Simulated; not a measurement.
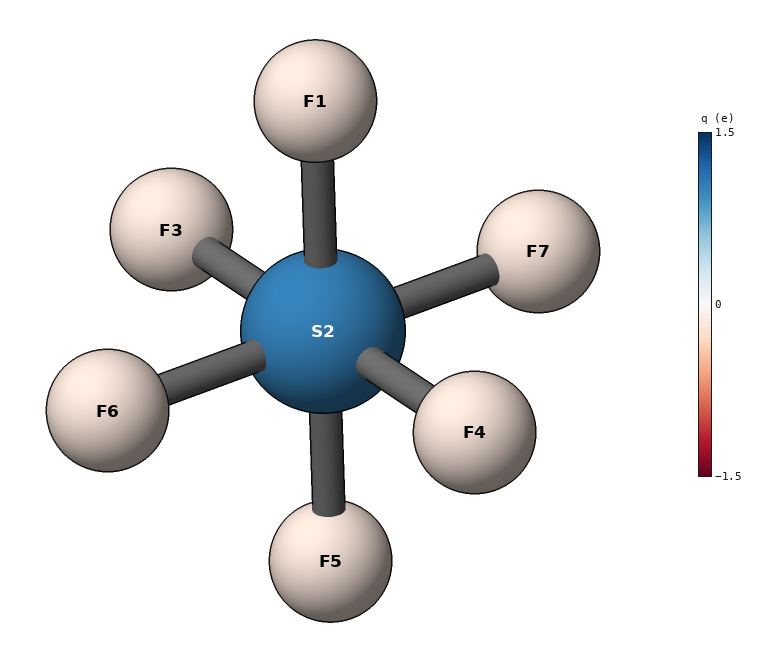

Atoms are coloured by their Mulliken charges. Computed geometry: PBE0-D4/def2-TZVP optimisation. No frequency run is at hand to confirm it as a minimum. Properties computed with RKS PBE0-D4/def2-TZVP.

List the Mulliken charges.

```csv
atom,value (e)
F1,−0.17
S2,1.02
F3,−0.17
F4,−0.17
F5,−0.17
F6,−0.17
F7,−0.17
```

Mulliken values depend strongly on the basis set and can even reverse the polarity of a bond.

The PBE0-D4/def2-TZVP relaxation behind this (7 atoms in its input) took 2.6 s of wall time on one NVIDIA H100 GPU, with 11 threads of AMD EPYC 7R13. The host was shared with other jobs. The program was a development build.
